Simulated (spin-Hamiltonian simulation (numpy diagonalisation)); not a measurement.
# Simulated EPR of a boron centre

A spin Hamiltonian for a spin-1/2 centre with a boron nucleus, solved numerically at 9.4 GHz and averaged over a powder, gives this EPR spectrum. It is a simulation with set parameters, not a fit to a sample.

| parameter | value |
| --- | --- |
| electron spin S | 1/2 |
| g along x, y, z | 2.0138, 2.0138, 2.0138 |
| A(¹¹B) along x, y, z (MHz) | 83.0, 83.0, 165 |
| isotopes | natural |
| microwave frequency (GHz) | 9.4 |
| line width, peak to peak (mT) | 3 |

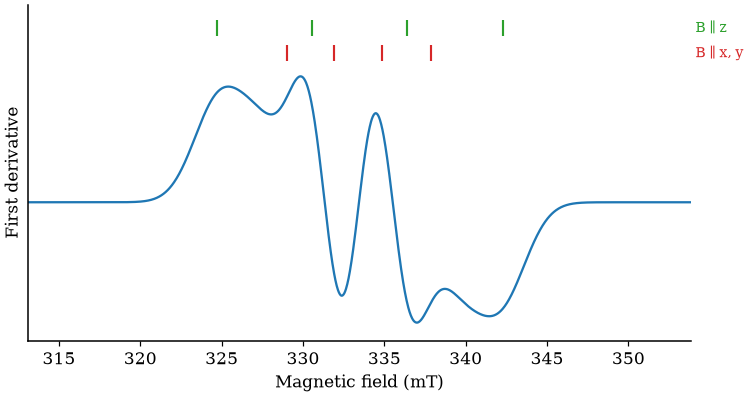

The marks above the curve show where single crystallites absorb with the field along the named axis, the nucleus included.

## Exercises

1. How do the four marks for a field along z give the size of the hyperfine constant?

## Answers

1. They run from 324.7 to 342.3 mT, 5.85 mT a step. With g = 2.014, |A| = g μ_B ΔB / h = 165 MHz.
